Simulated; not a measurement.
Single-point calculation, with input and output: Pd

Pd (Pm-3m, 1 atom in the cell), set up with DFT, LDA, plane waves, PAW.

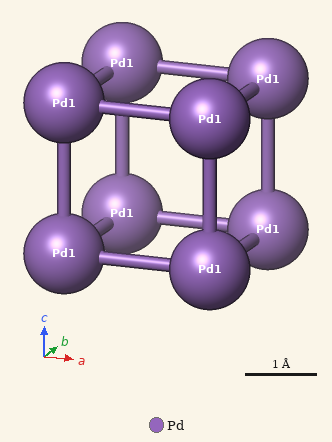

Fig. 1: The input geometry (ball-and-stick view of the cell of the calculation, seen slightly off an axis; atoms are numbered from 1 in the order of the input). An atom can appear more than once, as a periodic image. Near neighbours in the periodic cell (some may lie outside the picture): Pd has 6 Pd at 2.23 Å.

**Input file**
```yaml
crystal:
  lattice:
    - [2.2328152113, 0.0, 0.0]
    - [0.0, 2.2328152113, 0.0]
    - [0.0, 0.0, 2.2328152113]
  atoms:
    - { symbol: Pd, position: [0.0, 0.0, 0.0] }
kpoints:
  mp_grid: { grid: [15, 15, 15] }
scf:
  occupations: { method: fermi_dirac, width: 0.1 }
  max_iter: 100
hamiltonian:
  xc: lda
  pseudopotentials: { kind: paw }
output:
  forces: true
  stress: true
  eigenvalues: true
  populations: true
basis:
  ecutrho_ratio: 0
```

Run on 1 thread of Arm Neoverse V1, 24 GiB of memory available, shared host.

Launched with:
```bash
dft run input.yaml --threads 1 --pin off --max-ram 2048MiB --backend cpu --events-out ev --progress --plain --runs-dir out
```

**Log**
```
Error: invalid value for `basis.ecutrho_ratio`: must be in [1, 1024]; got 0
```

**Outcome**

```csv
quantity,value
outcome,refused by the program
space group (tolerance 0.01 Å),Pm-3m (221)
```

**Diagnosis**

The input was spoiled on purpose: a density cutoff under the waves' (`basis.ecutrho_ratio`). The density grid cannot represent the products of the waves. The program refused the input: “invalid value for `basis.ecutrho_ratio`: must be in [1, 1024]; got 0”

Run time: the run behind this lasted 0.11 s of wall time on one thread of Arm Neoverse V1. The machine was shared, and the program was a development build.
